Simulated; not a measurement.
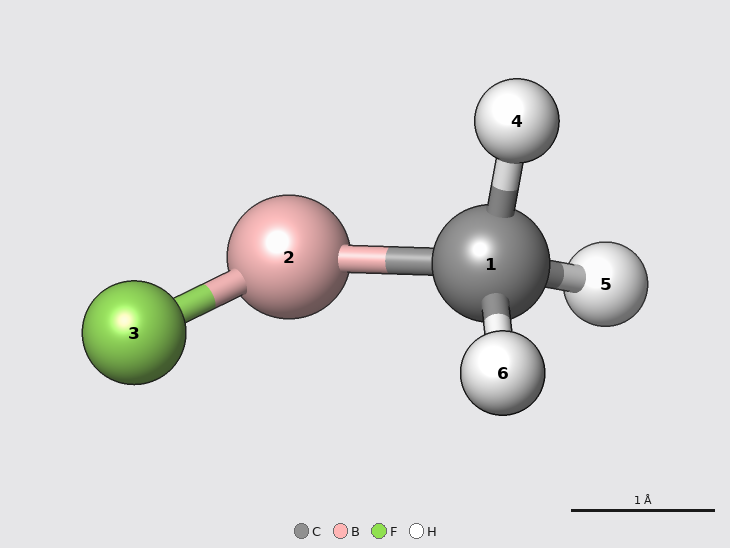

Orthographic view with a scale bar. State: neutral, doublet. Computed geometry: PBE-D4/def2-SVP optimisation. No frequency run is at hand to confirm it as a minimum.

Reconstruct the coordinates (Å) as seen: x to the right, y up, z towards the viewer, origin at the mean of the atomic positions.

```xyz
6
CH3BF
C    0.47   0.06   0.05
B   -0.94   0.10  -0.62
F   -2.03  -0.43  -0.08
H    0.66   1.06   0.50
H    1.28  -0.09  -0.70
H    0.56  -0.71   0.85
```

The run behind this (6 atoms in its input) took 62 s of wall time on 2 threads of Arm Neoverse V1. The host was shared, so the time is rough. The program was a development build.
